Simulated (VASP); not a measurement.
# Potential calculation, with input and output: InGaSbAs (part 1 of 2)

The run: potential calculation of InGaSbAs (interface cell, 16 atoms in the cell). Method and program: Kohn-Sham DFT of a periodic cell, LDA, VASP PAW LDA potentials, recommended, no spin polarisation (VASP 6.6.1).

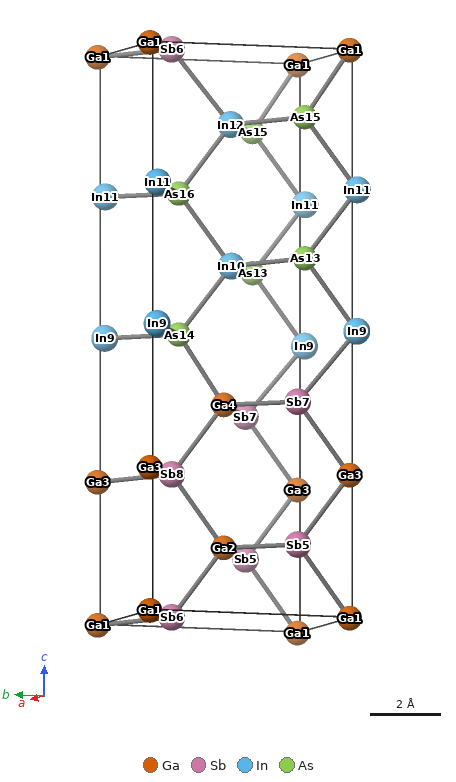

*The structure as given in the input (ball-and-stick view of the cell of the calculation, seen at an oblique angle; atoms are numbered from 1 in the order of the input). An atom can appear more than once, as a periodic image.*

### INCAR
```
SYSTEM = InGaSbAs
ALGO = Fast
EDIFF = 1E-6
ENCUT = 220
ISIF = 2
ISMEAR = 0
KPAR = 2
LASPH = .TRUE.
LCHARG = .TRUE.
LREAL = .FALSE.
LVHAR = .TRUE.
LWAVE = .FALSE.
NELM = 60
PREC = Accurate
SIGMA = 0.05
```

### KPOINTS
```
k-points
0
G
  3 2 1
  0 0 0
```

### POSCAR
```
InGaSbAs                                
1.0
    4.3290250800      0.0000000000      0.0000000000
    0.0000000000      6.1221659800      0.0000000000
    0.0000000000      0.0000000000     16.4198995951
  Ga              Sb              In              As            
     4     4     4     4
Direct
     0.0000000000000000    0.0130801019890533    0.9980229985212843
     0.5000000000000000    0.5137189426680109    0.1281247139355100
     0.0000000000000000    0.0135662813379385    0.2498804340635873
     0.5000000000000000    0.5128301494607828    0.3798078850275816
     0.0000000000000000    0.2726135290155693    0.1241813706563509
     0.5000000000000000    0.7728831674159470    0.0022425641481482
     0.0000000000000000    0.2730713510678766    0.3755762912193721
     0.5000000000000000    0.7726646028862277    0.2538270381091636
     0.0000000000000000    0.9776675209003356    0.5037184770486065
     0.5000000000000000    0.4748407403611699    0.6246614684830248
     0.0000000000000000    0.9749447988303961    0.7527359279016941
     0.5000000000000000    0.4779656469895578    0.8738543113566432
     0.0000000000000000    0.2372957146713492    0.6285581865531257
     0.5000000000000000    0.7378986891958125    0.5005647063510196
     0.0000000000000000    0.2377351002273742    0.8770265145679430
     0.5000000000000000    0.7372236629825982    0.7488392612569442
```

Machine: 8 threads of Intel Xeon (Sapphire Rapids), 192 GiB of memory available, shared host.

Command:
```bash
cat potpaw_LDA.64/Ga_d/POTCAR potpaw_LDA.64/Sb/POTCAR potpaw_LDA.64/In_d/POTCAR potpaw_LDA.64/As/POTCAR > POTCAR
mpirun -np 8 vasp_std > vasp.out
```

### OSZICAR
```
N       E                     dE             d eps       ncg     rms          rms(c)
DAV:   1     0.957379853527E+03    0.95738E+03   -0.39983E+04   728   0.108E+03
DAV:   2     0.481744679890E+02   -0.90921E+03   -0.87876E+03   800   0.329E+02
DAV:   3    -0.643959685135E+02   -0.11257E+03   -0.10800E+03   840   0.126E+02
DAV:   4    -0.707892374075E+02   -0.63933E+01   -0.62624E+01   872   0.296E+01
DAV:   5    -0.710459893838E+02   -0.25675E+00   -0.25592E+00  1008   0.564E+00    0.127E+01
RMM:   6    -0.693532029508E+02    0.16928E+01   -0.28296E+00   874   0.652E+00    0.688E+00
RMM:   7    -0.690827544980E+02    0.27045E+00   -0.25478E+00   905   0.381E+00    0.153E+00
RMM:   8    -0.690333189393E+02    0.49436E-01   -0.25060E-01   898   0.239E+00    0.541E-01
RMM:   9    -0.690344090548E+02   -0.10901E-02   -0.53648E-02   986   0.836E-01    0.510E-01
RMM:  10    -0.690354490605E+02   -0.10400E-02   -0.11050E-02  1161   0.385E-01    0.628E-01
RMM:  11    -0.690357566941E+02   -0.30763E-03   -0.31028E-03  1098   0.185E-01    0.118E+00
RMM:  12    -0.690358101349E+02   -0.53441E-04   -0.21519E-03   908   0.184E-01    0.312E-01
RMM:  13    -0.690357981378E+02    0.11997E-04   -0.61761E-04  1110   0.930E-02    0.191E-01
RMM:  14    -0.690358240763E+02   -0.25938E-04   -0.24434E-04  1178   0.452E-02    0.171E-01
RMM:  15    -0.690357920027E+02    0.32074E-04   -0.10532E-04   992   0.390E-02    0.753E-02
RMM:  16    -0.690357768107E+02    0.15192E-04   -0.66390E-05   931   0.293E-02    0.409E-02
RMM:  17    -0.690357725232E+02    0.42875E-05   -0.23649E-05   862   0.161E-02    0.609E-02
RMM:  18    -0.690357720964E+02    0.42684E-06   -0.11331E-05   745   0.100E-02    0.616E-02
RMM:  19    -0.690357715550E+02    0.54137E-06   -0.45888E-06   637   0.786E-03
   1 F= -.69035772E+02 E0= -.69035765E+02  d E =-.123938E-04
```

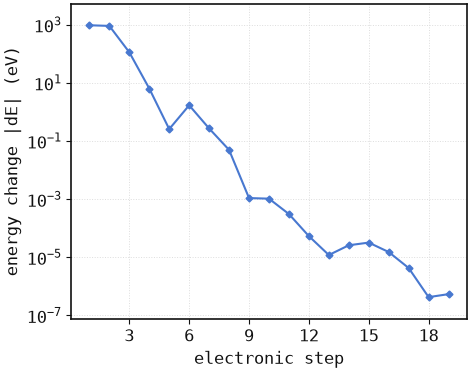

*Convergence of the self-consistent field: energy change |dE| against the electronic step.*

It takes 19 electronic steps. The density is held fixed in the first few steps, and dE rises again when its update begins.

### Parts of OUTCAR
```
SYSTEM = InGaSbAs
   EDIFF = 1E-6
   ENCUT = 220
   ISIF = 2
   ISMEAR = 0
   LASPH = .TRUE.
   LREAL = .FALSE.
   NELM = 60
   PREC = Accurate

 ion  position               nearest neighbor table
   1  0.000  0.013  0.998-  15 2.42   5 2.61   6 2.62   6 2.62
   2  0.500  0.514  0.128-   8 2.60   6 2.61   5 2.62   5 2.62
   3  0.000  0.014  0.250-   5 2.60   7 2.60   8 2.62   8 2.62
   4  0.500  0.513  0.380-  14 2.41   8 2.61   7 2.62   7 2.62
   5  0.000  0.273  0.124-   3 2.60   1 2.61   2 2.62   2 2.62
   6  0.500  0.773  0.002-   2 2.61   1 2.62   1 2.62  12 2.78
   7  0.000  0.273  0.376-   3 2.60   4 2.62   4 2.62   9 2.77
   8  0.500  0.773  0.254-   2 2.60   4 2.61   3 2.62   3 2.62
   9  0.000  0.978  0.504-  13 2.59  14 2.62  14 2.62   7 2.77
  10  0.500  0.475  0.625-  16 2.60  14 2.60  13 2.61  13 2.61
  11  0.000  0.975  0.753-  13 2.60  15 2.60  16 2.61  16 2.61
  12  0.500  0.478  0.874-  16 2.59  15 2.62  15 2.62   6 2.78
  13  0.000  0.237  0.629-   9 2.59  11 2.60  10 2.61  10 2.61
  14  0.500  0.738  0.501-   4 2.41  10 2.60   9 2.62   9 2.62
  15  0.000  0.238  0.877-   1 2.42  11 2.60  12 2.62  12 2.62
  16  0.500  0.737  0.749-  12 2.59  10 2.60  11 2.61  11 2.61

  LATTYP: Found a simple orthorhombic cell.
 ALAT       =     4.3290250800
 B/A-ratio  =     1.4142135624
 C/A-ratio  =     3.7929786249

  Lattice vectors:

 A1 = (   4.3290250800,   0.0000000000,   0.0000000000)
 A2 = (   0.0000000000,   6.1221659800,   0.0000000000)
 A3 = (   0.0000000000,   0.0000000000,  16.4198995951)

Analysis of symmetry for initial positions (statically):
=====================================================================
 Subroutine PRICEL returns:
 Original cell was already a primitive cell.

 Routine SETGRP: Setting up the symmetry group for a
 simple orthorhombic supercell.

 Subroutine GETGRP returns: Found  2 space group operations
 (whereof  2 operations were pure point group operations)
 out of a pool of  8 trial point group operations.

The static configuration has the point symmetry C_1h.

Analysis of symmetry for dynamics (positions and initial velocities):
=====================================================================
 Subroutine PRICEL returns:
 Original cell was already a primitive cell.

 Routine SETGRP: Setting up the symmetry group for a
 simple orthorhombic supercell.

 Subroutine GETGRP returns: Found  2 space group operations
 (whereof  2 operations were pure point group operations)
 out of a pool of  8 trial point group operations.

The dynamic configuration has the point symmetry C_1h.

 Subroutine INISYM returns: Found  2 space group operations
 (whereof  2 operations are pure point group operations),
 and found     1 'primitive' translations

----------------------------------------------------------------------------------------

                                     Primitive cell

  volume of cell :     435.1768

  direct lattice vectors                    reciprocal lattice vectors
     4.329025080  0.000000000  0.000000000     0.230998893  0.000000000  0.000000000
     0.000000000  6.122165980  0.000000000     0.000000000  0.163340883  0.000000000
     0.000000000  0.000000000 16.419899595     0.000000000  0.000000000  0.060901712

  length of vectors
     4.329025080  6.122165980 16.419899595     0.230998893  0.163340883  0.060901712

  position of ions in fractional coordinates (direct lattice)
     0.000000000  0.013080102  0.998022999
     0.500000000  0.513718943  0.128124714
     0.000000000  0.013566281  0.249880434
     0.500000000  0.512830149  0.379807885
     0.000000000  0.272613529  0.124181371
     0.500000000  0.772883167  0.002242564
     0.000000000  0.273071351  0.375576291
     0.500000000  0.772664603  0.253827038
     0.000000000  0.977667521  0.503718477
     0.500000000  0.474840740  0.624661468
     0.000000000  0.974944799  0.752735928
     0.500000000  0.477965647  0.873854311
     0.000000000  0.237295715  0.628558187
     0.500000000  0.737898689  0.500564706
     0.000000000  0.237735100  0.877026515
     0.500000000  0.737223663  0.748839261

  ion indices of the primitive-cell ions
   primitive index   ion index
                 1           1
                 2           2
                 3           3
                 4           4
                 5           5
                 6           6
                 7           7
                 8           8
                 9           9
                10          10
                11          11
                12          12
                13          13
                14          14
                15          15
                16          16

----------------------------------------------------------------------------------------

 KPOINTS: k-points

Automatic generation of k-mesh.
 Grid dimensions read from file:
 generate k-points for:    3    2    1

 Generating k-lattice:

  Cartesian coordinates                     Fractional coordinates (reciprocal lattice)
     0.076999631  0.000000000  0.000000000     0.333333333  0.000000000  0.000000000
     0.000000000  0.081670442  0.000000000     0.000000000  0.500000000  0.000000000
     0.000000000  0.000000000  0.060901712     0.000000000  0.000000000  1.000000000

  Length of vectors
     0.076999631  0.081670442  0.060901712

  Shift w.r.t. Gamma in fractional coordinates (k-lattice)
     0.000000000  0.000000000  0.000000000

 Subroutine IBZKPT returns following result:
 ===========================================

 Found      4 irreducible k-points:

 Following reciprocal coordinates:
            Coordinates               Weight
  0.000000  0.000000  0.000000      1.000000
  0.333333  0.000000  0.000000      2.000000
  0.000000  0.500000  0.000000      1.000000
  0.333333  0.500000  0.000000      2.000000
   k-points           NKPTS =      4   k-points in BZ     NKDIM =      4   number of bands    NBANDS=     88
   number of dos      NEDOS =    301   number of ions     NIONS =     16
   total plane-waves  NPLWV =  57600
   dimension x,y,z NGX =    24 NGY =   30 NGZ =   80
   dimension x,y,z NGXF=    48 NGYF=   60 NGZF=  160
   ions per type =               4   4   4   4
   NGX,Y,Z   is equivalent  to a cutoff of   9.22,  8.15,  8.10 a.u.
   NGXF,Y,Z  is equivalent  to a cutoff of  18.43, 16.29, 16.20 a.u.
 SYSTEM =  InGaSbAs
   PREC   = accura    normal or accurate (medium, high low for compatibility)
   ISTART =      0    job   : 0-new  1-cont  2-samecut
   ICHARG =      2    charge: 1-file 2-atom 10-const
   ISPIN  =      1    spin polarized calculation?
   LNONCOLLINEAR =      F non collinear calculations
   LSORBIT =      F    spin-orbit coupling
   LASPH  =      T    aspherical Exc in radial PAW
   ENCUT  =  220.0 eV  16.17 Ry    4.02 a.u.   5.24  7.40 19.86*2*pi/ulx,y,z
   NELM   =     60;   NELMIN=  2; NELMDL= -5     # of ELM steps
   EDIFF  = 0.1E-05   stopping-criterion for ELM
   LREAL  =      F    real-space projection
   EDIFFG = 0.1E-04   stopping-criterion for IOM
   NSW    =      0    number of steps for IOM
   IBRION =     -1    ionic relax: 0-MD 1-quasi-New 2-CG
   NFREE  =      0    steps in history (QN), initial steepest desc. (CG)
   ISIF   =      2    stress and relaxation
   ISYM   =      2    0-nonsym 1-usesym 2-fastsym
   POTIM  = 0.5000    time-step for ionic-motion
   TEBEG  =    0.0;   TEEND  =   0.0 temperature during run
   PSTRESS=    0.0 pullay stress
   NELECT =     144.0000    total number of electrons
   NUPDOWN=      -1.0000    fix difference up-down
   EMIN   =  10.00;   EMAX   =-10.00  energy-range for DOS
   EFERMI =   0.00;   METHOD = LEGACY
   ISMEAR =     0;   SIGMA  =   0.05  broadening in eV -4-tet -1-fermi 0-gaus
   EFERMI_NEDOS =   21; number of points for ismear=-14 and -15
   IALGO  =     68    algorithm
   IMIX   =      4    mixing-type and parameters
     AMIX     =   0.40;   BMIX     =  1.00
     AMIX_MAG =   1.60;   BMIX_MAG =  1.00
  volume/ion in A,a.u.               =      27.20       183.54
  Fermi-wavevector in a.u.,A,eV,Ry     =   1.132332  2.139797 17.445059  1.282176
  Thomas-Fermi vector in A             =   2.269033
   LORBIT       =      0    0 simple, 1 ext, 2 COOP (PROOUT), +10 PAW based schemes
   GGA     = CA    functional components
   LHFCALC =     F    Hartree Fock is set to
   AEXX    =    0.0000 exact exchange contribution
   IVDW    =     0    specifies the selected vdW correction
   LEPSILON=     F    determine dielectric tensor
   LRPA    =     F    only Hartree local field effects (RPA)
 non-spin polarized calculation
 RMM-DIIS sequential band-by-band and
 Gauss-broadening in eV      SIGMA  =   0.05
  energy-cutoff  :      220.00
  volume of cell :      435.18
 maximum number of plane-waves:      3248
 NGX is ok and might be reduce to    24
   NGX = 11   NGY = 15   NGZ = 39

 number of electron     144.0000133 magnetization

 Free energy of the ion-electron system (eV)
  ---------------------------------------------------
  ext. energy  EPLUGINS =         0.00000000
  ---------------------------------------------------
  free energy    TOTEN  =       -69.03577155 eV

  energy without entropy =      -69.03575916  energy(sigma->0) =      -69.03576536

 E-fermi :   4.9955     XC(G=0):  -9.5460     alpha+bet :-10.4347

 val. band max:        4.8666938948   @ k =   0.0000   0.0000   0.0000
 cond. band min:       5.1242414661   @ k =   0.0000   0.0000   0.0000
 fundamental gap:      0.2575475713
 Fermi energy:         4.9954776936

 k-point     1 :       0.0000    0.0000    0.0000
  band No.  band energies     occupation
      1     -10.4568      2.00000
      2     -10.4542      2.00000
      3     -10.4495      2.00000
      4     -10.4456      2.00000
      5     -10.4128      2.00000
      6     -10.4051      2.00000
      7     -10.4025      2.00000
      8     -10.3989      2.00000
      9     -10.3971      2.00000
     10     -10.3865      2.00000
     11     -10.3834      2.00000
     12     -10.3827      2.00000
     13     -10.3813      2.00000
     14     -10.3789      2.00000
     15     -10.3634      2.00000
     16     -10.3630      2.00000
     17     -10.3561      2.00000
     18     -10.3528      2.00000
     19     -10.3454      2.00000
     20     -10.3421      2.00000
     21      -9.9073      2.00000
     22      -9.8549      2.00000
     23      -9.7959      2.00000
     24      -9.7375      2.00000
     25      -9.7220      2.00000
     26      -9.7108      2.00000
     27      -9.7089      2.00000
     28      -9.6899      2.00000
     29      -9.6864      2.00000
     30      -9.6711      2.00000
     31      -9.6620      2.00000
     32      -9.6435      2.00000
     33      -9.6305      2.00000
     34      -9.6108      2.00000
     35      -9.5981      2.00000
     36      -9.5972      2.00000
     37      -9.5962      2.00000
     38      -9.5921      2.00000
     39      -9.5910      2.00000
     40      -9.5756      2.00000
     41      -7.2227      2.00000
     42      -6.7354      2.00000
     43      -6.4729      2.00000
     44      -5.6950      2.00000
     45      -5.4420      2.00000
     46      -5.1603      2.00000
     47      -4.4279      2.00000
     48      -4.1591      2.00000
     49      -1.9610      2.00000
     50      -1.5547      2.00000
     51      -1.3157      2.00000
     52      -0.5276      2.00000
     53      -0.4510      2.00000
     54       1.3401      2.00000
```

Timing: the VASP run behind this (16 atoms in its input) took 17 s of wall time on 8 MPI ranks of Intel Xeon Platinum 8488C (Sapphire Rapids). The machine was shared, so the time is rough.
